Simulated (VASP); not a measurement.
# SnAs: structure and properties in VASP, part 3 of 4

How well does PBEsol reproduce what experiment finds for SnAs? The cell is relaxed first, and properties follow on it. The start is a computed cell from the Materials Project.

VASP 6.6.1, plane waves and PAW; the level of theory is named at each step.

Still holding for the runs below: This run has no spin polarisation. Its electron count is odd, so without a moment it is a metal by construction.

So far. Step 5 (Band structure (PBEsol)): There is no gap at this level. Step 6 (Total and projected DOS (PBEsol)): The finer mesh and the other smearing move the Fermi level by +0.01 eV from the 7×7×7 run, a small shift, which tests the Fermi level alone. Of the states within 0.3 eV of the Fermi level, the largest shares in the PAW spheres are As p 22 %, Sn p 16 % and Sn s 13 %. The rest lies in smaller channels or between the spheres. The relaxed cell has a = 5.717 Å (conventional setting).

**7. Zone-centre phonons (PBEsol)**

Level of this step: PBEsol; plane waves and PAW (Sn_d, As) (VASP).

Zone-centre modes test whether the atoms sit at a minimum within this cell. IBRION = 8 takes the force constants from linear response, which needs tightly converged orbitals.

File INCAR:

```
SYSTEM = SnAs
PREC = Accurate
ENCUT = 400
EDIFF = 1E-08
NELM = 100
ISMEAR = 1
SIGMA = 0.2
LREAL = .FALSE.
ALGO = Normal
GGA = PS
NBANDS = 15
LORBIT = 11
LWAVE = .FALSE.
LCHARG = .FALSE.
KPAR = 2
IBRION = 8
ISIF = 2
```

File POSCAR:

```
SnAs
1.0
    0.0000000000      2.8585767156      2.8585767156
    2.8585767156      0.0000000000      2.8585767156
    2.8585767156      2.8585767156      0.0000000000
Sn As
1 1
Direct
    0.5000000000      0.5000000000      0.5000000000
    0.0000000000      0.0000000000      0.0000000000
```

File KPOINTS:

```
Automatic mesh
0
Gamma
12 12 12
0 0 0
```

PAW data sets: Sn_d and As (PBE family, release 64).

Run with:

```
$ mpirun -np 2 vasp_std
```

Log:

```text
[... set-up lines as in an earlier step ...]
 entering main loop
       N       E                     dE             d eps       ncg     rms          rms(c)
DAV:   1     0.985780981689E+02    0.98578E+02   -0.84765E+03  2230   0.137E+03
DAV:   2    -0.219892899677E+01   -0.10078E+03   -0.98353E+02  2419   0.333E+02
DAV:   3    -0.950815960338E+01   -0.73092E+01   -0.72830E+01  2741   0.784E+01
DAV:   4    -0.965792275410E+01   -0.14976E+00   -0.14974E+00  2510   0.126E+01
DAV:   5    -0.966218240650E+01   -0.42597E-02   -0.42596E-02  2946   0.202E+00    0.274E+00
DAV:   6    -0.955984366777E+01    0.10234E+00   -0.19186E-01  3258   0.481E+00    0.161E+00
DAV:   7    -0.955083625355E+01    0.90074E-02   -0.47180E-02  2923   0.180E+00    0.527E-01
DAV:   8    -0.954984059355E+01    0.99566E-03   -0.40605E-03  2692   0.722E-01    0.664E-02
DAV:   9    -0.954983739179E+01    0.32018E-05   -0.31092E-04  2901   0.205E-01    0.569E-02
DAV:  10    -0.954983736699E+01    0.24793E-07   -0.25557E-05  2654   0.356E-02    0.310E-02
DAV:  11    -0.954983536250E+01    0.20045E-05   -0.77904E-06  3286   0.291E-02    0.510E-03
DAV:  12    -0.954983502633E+01    0.33617E-06   -0.89744E-07  2769   0.100E-02    0.276E-03
DAV:  13    -0.954983500955E+01    0.16789E-07   -0.20389E-08  2406   0.143E-03    0.172E-03
DAV:  14    -0.954983499593E+01    0.13619E-07   -0.57183E-08  2700   0.287E-03    0.203E-04
DAV:  15    -0.954983500062E+01   -0.46916E-08   -0.35723E-09  1479   0.444E-04
   1 F= -.95498350E+01 E0= -.95505178E+01  d E =0.204832E-02
 Linear response reoptimize wavefunctions to high precision
DAV:   1    -0.954983500697E+01   -0.63474E-08   -0.22453E-10  1507   0.161E-04
DAV:   2    -0.954983500699E+01   -0.27740E-10   -0.39385E-11  1493   0.675E-05
 Linear response DOF=           2
 Linear response progress:
  Degree of freedom:   1/  2
       N       E                     dE             d eps       ncg     rms          rms(c)
RMM:   1    -0.211764799207E+00   -0.21176E+00    0.54038E-01  5914   0.120E+01
RMM:   2    -0.217568938971E+00   -0.58041E-02   -0.11673E-02  8622   0.949E-01    0.539E-02
RMM:   3    -0.217572998162E+00   -0.40592E-05   -0.88568E-04  9185   0.250E-01    0.281E-02
RMM:   4    -0.217434942175E+00    0.13806E-03   -0.59098E-05  9463   0.680E-02    0.987E-03
RMM:   5    -0.217394296107E+00    0.40646E-04   -0.86126E-06  9440   0.223E-02    0.260E-03
RMM:   6    -0.217393826421E+00    0.46969E-06   -0.15747E-06  9698   0.719E-03    0.114E-03
RMM:   7    -0.217393923457E+00   -0.97036E-07   -0.40426E-07  9714   0.276E-03    0.554E-04
RMM:   8    -0.217392275805E+00    0.16477E-05    0.67492E-07  9423   0.116E-03    0.398E-05
RMM:   9    -0.217391720893E+00    0.55491E-06    0.11813E-06  9940   0.548E-04    0.400E-05
RMM:  10    -0.217391707586E+00    0.13307E-07    0.11898E-06 10421   0.268E-04    0.446E-05
RMM:  11    -0.217391708561E+00   -0.97508E-09    0.66561E-07  9964   0.139E-04    0.409E-05
 first order change of Fermi-energy  -0.37637E-03
 force on displaced ion       1 direction 1 :  -1.510   0.000   0.000
 Linear response progress:
  Degree of freedom:   2/  2
       N       E                     dE             d eps       ncg     rms          rms(c)
RMM:   1    -0.422420343383E-01   -0.42242E-01    0.75135E-02 10198   0.101E+00
RMM:   2    -0.430541182027E-01   -0.81208E-03   -0.16123E-03  8899   0.216E-01    0.609E-02
RMM:   3    -0.431965736218E-01   -0.14246E-03   -0.13232E-04  9227   0.600E-02    0.337E-02
RMM:   4    -0.434220975180E-01   -0.22552E-03   -0.25661E-05  9121   0.314E-02    0.571E-03
RMM:   5    -0.434584536382E-01   -0.36356E-04   -0.17063E-06  9194   0.898E-03    0.231E-03
RMM:   6    -0.434464762196E-01    0.11977E-04   -0.95317E-08  9294   0.230E-03    0.994E-04
RMM:   7    -0.434431726538E-01    0.33036E-05   -0.84220E-09  9268   0.638E-04    0.500E-05
RMM:   8    -0.434432481829E-01   -0.75529E-07   -0.40009E-08  9673   0.156E-04    0.234E-05
RMM:   9    -0.434431872499E-01    0.60933E-07    0.70841E-10  9730   0.532E-05    0.776E-06
RMM:  10    -0.434431967536E-01   -0.95037E-08   -0.49117E-08 10045   0.140E-05    0.318E-06
 first order change of Fermi-energy   0.77782E-03
 force on displaced ion       2 direction 1 :  -1.492   0.000   0.000
 Linear response finished
```

Elapsed: 1.8 min, on 2 MPI ranks of Intel Xeon Platinum 8259CL at 2.50GHz (Skylake/Cascade Lake), shared host; peak memory 0.62 GiB; 3.6 min of CPU time.

From OUTCAR (step 7):

```text
   k-points           NKPTS =     72   k-points in BZ     NKDIM =     72   number of bands    NBANDS=     15

   NELECT =      19.0000    total number of electrons

  Total       -0.0325109     -0.0325109     -0.0325109     -0.0000000      0.0000000      0.0000000
  in kB       -1.1149625     -1.1149625     -1.1149625     -0.0000000      0.0000000      0.0000000
  external PRESSURE =      -1.1149625 kB  Pullay stress =       0.0000000 kB

 POSITION                                       TOTAL-FORCE (eV/Angst)
 -----------------------------------------------------------------------------------
      2.85858      2.85858      2.85858        -0.000000     -0.000000      0.000000
      0.00000      0.00000      0.00000         0.000000      0.000000      0.000000
 -----------------------------------------------------------------------------------
    total drift:                                0.000000      0.000000      0.000000

 Eigenvectors and eigenvalues of the dynamical matrix
 ----------------------------------------------------

   1 f  =    2.824105 THz    17.744376 2PiTHz   94.202007 cm-1    11.679555 meV
             X         Y         Z           dx          dy          dz
      2.858577  2.858577  2.858577     0.000000    0.624413    0.000000
      0.000000  0.000000  0.000000     0.000000   -0.781094    0.000000

   2 f  =    2.824105 THz    17.744376 2PiTHz   94.202007 cm-1    11.679555 meV
             X         Y         Z           dx          dy          dz
      2.858577  2.858577  2.858577    -0.624413    0.000000    0.000000
      0.000000  0.000000  0.000000     0.781094    0.000000    0.000000

   3 f  =    2.824105 THz    17.744376 2PiTHz   94.202007 cm-1    11.679555 meV
             X         Y         Z           dx          dy          dz
      2.858577  2.858577  2.858577     0.000000    0.000000   -0.624413
      0.000000  0.000000  0.000000     0.000000    0.000000    0.781094

   4 f/i=    0.008582 THz     0.053923 2PiTHz    0.286268 cm-1     0.035493 meV
             X         Y         Z           dx          dy          dz
      2.858577  2.858577  2.858577     0.781094    0.000000    0.000000
      0.000000  0.000000  0.000000     0.624413    0.000000    0.000000

   5 f/i=    0.008582 THz     0.053923 2PiTHz    0.286268 cm-1     0.035493 meV
             X         Y         Z           dx          dy          dz
      2.858577  2.858577  2.858577     0.000000   -0.781094    0.000000
      0.000000  0.000000  0.000000     0.000000   -0.624413    0.000000

   6 f/i=    0.008582 THz     0.053923 2PiTHz    0.286268 cm-1     0.035493 meV
             X         Y         Z           dx          dy          dz
      2.858577  2.858577  2.858577     0.000000    0.000000    0.781094
      0.000000  0.000000  0.000000     0.000000    0.000000    0.624413

 ELASTIC MODULI CONTR FROM IONIC RELAXATION (kBar)
 Direction    XX          YY          ZZ          XY          YZ          ZX
 --------------------------------------------------------------------------------
 XX           0.0000      0.0000      0.0000      0.0000      0.0000      0.0000
 YY           0.0000      0.0000      0.0000      0.0000      0.0000      0.0000
 ZZ           0.0000      0.0000      0.0000      0.0000      0.0000      0.0000
 XY           0.0000      0.0000      0.0000      0.0000      0.0000      0.0000
 YZ           0.0000      0.0000      0.0000      0.0000      0.0000      0.0000
 ZX           0.0000      0.0000      0.0000      0.0000      0.0000      0.0000
 --------------------------------------------------------------------------------

[... 6 parts as in an earlier step ...]

[... 4 further parts left out ...]
```

Energies printed during the response cycles are not total energies of the cell.

This step gave:

* bands: 15
* irreducible k-points: 72
* pressure of the cell: -0.1115 GPa
* largest force of the cell: 0 eV/Å
* Fermi energy: 6.997 eV

Modes at Γ, with each element's share of the kinetic energy:

```
mode  frequency (cm⁻¹)  symmetry  Sn %  As %
   1              -0.3  acoustic    61    39
   2              -0.3  acoustic    61    39
   3              -0.3  acoustic    61    39
   4              94.2       T1u    39    61
   5              94.2       T1u    39    61
   6              94.2       T1u    39    61
```

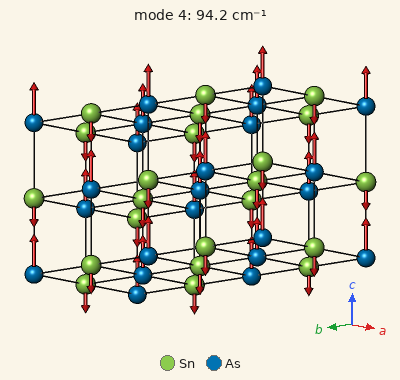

Displacement patterns of mode 4 at Γ; arrows are exaggerated. 1×2×1 conventional cells are drawn. Some periodic images of atoms are drawn too.

The three acoustic modes lie within 0.3 cm⁻¹ of zero, and all others are real. By the characters of their eigenvectors the optical modes sort into (cm⁻¹) infrared active: T1u 94.

**8. Core levels (PBEsol)**

ICORELEVEL = 1 prints the core eigenvalues in the potential of the ground state.

File INCAR:

```
SYSTEM = SnAs
PREC = Accurate
ENCUT = 400
EDIFF = 1E-06
NELM = 100
ISMEAR = 0
SIGMA = 0.05
LREAL = .FALSE.
ALGO = Normal
GGA = PS
NBANDS = 15
LORBIT = 11
LWAVE = .FALSE.
LCHARG = .FALSE.
KPAR = 2
ICORELEVEL = 1
```

POSCAR is that of step 7.

File KPOINTS:

```
Automatic mesh
0
Gamma
7 7 7
0 0 0
```

Run with:

```
$ mpirun -np 2 vasp_std
```

Log:

```text
[... set-up lines as in an earlier step ...]
 entering main loop
       N       E                     dE             d eps       ncg     rms          rms(c)
[... 12 cycles as in an earlier step ...]
   1 F= -.95004886E+01 E0= -.94991888E+01  d E =-.259948E-02
```

Wall time 5.4 s (2 MPI ranks); peak memory 0.29 GiB; 10 s of CPU time.

OUTCAR, selected parts (step 8):

```text
   NELECT =      19.0000    total number of electrons

 the core state eigenenergies are
   1-  1s -28996.0196  2s  -4367.4957  2p  -3919.1191  3s   -833.6974  3p   -687.2453
       3d   -461.9611  4s   -122.5608  4p    -78.3334
   2-  1s -11705.4951  2s  -1474.0374  2p  -1290.8695  3s   -177.9580  3p   -121.3365
       3d    -28.3554

 E-fermi :   6.9580

[... 19 parts as in an earlier step ...]

[... 2 further parts left out ...]
```

These are scalar-relativistic Kohn-Sham levels of the ground state, with no core hole, so they are not binding energies.

This step gave:

```
irreducible k-points : 20
free energy (TOTEN)  : -9.500 eV
Fermi energy         : 6.958 eV
pressure             : -0.03443 GPa
```

Kohn-Sham core levels. Core levels, by row:

```
atom  shell  level below the Fermi level (eV)
 Sn1     1s                             29003
 Sn1     2s                              4374
 Sn1     2p                              3926
 Sn1     3s                             840.7
 Sn1     3p                             694.2
 Sn1     3d                             468.9
 Sn1     4s                             129.5
 Sn1     4p                             85.29
 As2     1s                             11712
 As2     2s                              1481
 As2     2p                              1298
 As2     3s                             184.9
 As2     3p                             128.3
 As2     3d                             35.31
```

**9. Bands along the symmetry lines (PBEsol + SOC)**

This step: PBEsol, spin-orbit coupling; plane waves and PAW (Sn_d, As) (VASP 6.6.1).

The mesh alone shows little of the dispersion and can miss band extrema, so KPOINTS_OPT adds a path through the symmetry points after the self-consistent cycle. Spin-orbit coupling needs spinors and the noncollinear program, where each band holds one electron.

INCAR: that of step 8 with these lines changed.

```diff
@@ -10,3 +10,8 @@
 GGA = PS
-NBANDS = 15
+LNONCOLLINEAR = .TRUE.
+MAGMOM = 0 0 0 0 0 0
+NBANDS = 30
+GGA_COMPAT = .FALSE.
+LASPH = .TRUE.
+LSORBIT = .TRUE.
 LORBIT = 11
@@ -15,2 +20 @@
 KPAR = 2
-ICORELEVEL = 1
```

POSCAR is that of step 8.

File KPOINTS:

```
Automatic mesh
0
Gamma
6 6 6
0 0 0
```

File KPOINTS_OPT:

```
Line mode
16
Line-mode
Reciprocal
  0.00000000   0.00000000   0.00000000 GAMMA
  0.50000000   0.00000000   0.50000000 X

  0.50000000   0.00000000   0.50000000 X
  0.50000000   0.25000000   0.75000000 W

  0.50000000   0.25000000   0.75000000 W
  0.37500000   0.37500000   0.75000000 K

  0.37500000   0.37500000   0.75000000 K
  0.00000000   0.00000000   0.00000000 GAMMA

  0.00000000   0.00000000   0.00000000 GAMMA
  0.50000000   0.50000000   0.50000000 L

  0.50000000   0.50000000   0.50000000 L
  0.62500000   0.25000000   0.62500000 U

  0.62500000   0.25000000   0.62500000 U
  0.50000000   0.25000000   0.75000000 W

  0.50000000   0.25000000   0.75000000 W
  0.50000000   0.50000000   0.50000000 L

  0.50000000   0.50000000   0.50000000 L
  0.37500000   0.37500000   0.75000000 K

  0.62500000   0.25000000   0.62500000 U
  0.50000000   0.00000000   0.50000000 X
```

Run with:

```
$ mpirun -np 2 vasp_ncl
```

Log:

```text
[... set-up lines as in an earlier step ...]
 entering main loop
       N       E                     dE             d eps       ncg     rms          rms(c)
DAV:   1     0.152476065528E+03    0.15248E+03   -0.77354E+03  1010   0.144E+03
DAV:   2     0.100919870805E+02   -0.14238E+03   -0.13727E+03   966   0.420E+02
DAV:   3    -0.891623178339E+01   -0.19008E+02   -0.18711E+02  1132   0.130E+02
DAV:   4    -0.964772721601E+01   -0.73150E+00   -0.72962E+00  1154   0.273E+01
DAV:   5    -0.966574475224E+01   -0.18018E-01   -0.18015E-01  1198   0.451E+00    0.275E+00
DAV:   6    -0.957032845457E+01    0.95416E-01   -0.14722E-01  1340   0.467E+00    0.161E+00
DAV:   7    -0.956196423992E+01    0.83642E-02   -0.52941E-02  1264   0.184E+00    0.657E-01
DAV:   8    -0.956113451381E+01    0.82973E-03   -0.30945E-03  1188   0.528E-01    0.370E-01
DAV:   9    -0.956093738775E+01    0.19713E-03   -0.89722E-04  1230   0.320E-01    0.495E-02
DAV:  10    -0.956092232905E+01    0.15059E-04   -0.18502E-04  1284   0.183E-01    0.276E-02
DAV:  11    -0.956092161965E+01    0.70940E-06   -0.22124E-05  1172   0.538E-02    0.278E-03
DAV:  12    -0.956092203309E+01   -0.41344E-06   -0.19113E-06   988   0.115E-02
   1 F= -.95609220E+01 E0= -.95603129E+01  d E =-.121820E-02  mag=    -0.0000    -0.0000    -0.0000
 Start KPOINTS_OPT (optional k-point list driver)
k-point batch [1-16\160]
       N       E                     dE             ncg
DAV:   1     0.597863719159E+03   -0.35565E+04     1016
DAV:   2    -0.172688818674E+04   -0.23248E+04      972
DAV:   3    -0.203351600767E+04   -0.30663E+03     1234
DAV:   4    -0.204432328381E+04   -0.10807E+02     1162
DAV:   5    -0.204458452422E+04   -0.26124E+00     1304
DAV:   6    -0.204459407382E+04   -0.95496E-02     1300
DAV:   7    -0.204459436232E+04   -0.28850E-03     1342
DAV:   8    -0.204459436567E+04   -0.33517E-05     1142
DAV:   9    -0.204459436573E+04   -0.62842E-07      828
[...]
k-point batch [145-160\160]
       N       E                     dE             ncg
DAV:   1     0.371970657292E+03   -0.88821E+04     1002
DAV:   2    -0.189138111045E+04   -0.22634E+04      960
DAV:   3    -0.216791685191E+04   -0.27654E+03     1234
DAV:   4    -0.217714561131E+04   -0.92288E+01     1148
DAV:   5    -0.217738854667E+04   -0.24294E+00     1338
DAV:   6    -0.217739453997E+04   -0.59933E-02     1332
DAV:   7    -0.217739463794E+04   -0.97970E-04     1346
DAV:   8    -0.217739463973E+04   -0.17897E-05     1094
DAV:   9    -0.217739463980E+04   -0.68617E-07      720
```

It took 1.8 min on 2 MPI ranks; peak memory 0.5 GiB.

(Part 3 of 4 ends here.)

[Lines on the potential files, build, host, timing and source positions are cut from VASP's logs without a mark.]

[Logs are printed without paths, hosts, clocks, repeated set-up lines and the standing remarks that a program may print on its own settings, such as how far it seeks lower states.]

[Hosts, paths, dates, database ids (printed as entryN), source tags and the programs' standing remarks are cut or masked in the printed files.]

[A measured line is paired with the nearest computed mode of its activity, which favours agreement.]

[In band tables of VASP the shares of atoms and orbitals are scaled to a sum of 1 inside the atoms' spheres.]
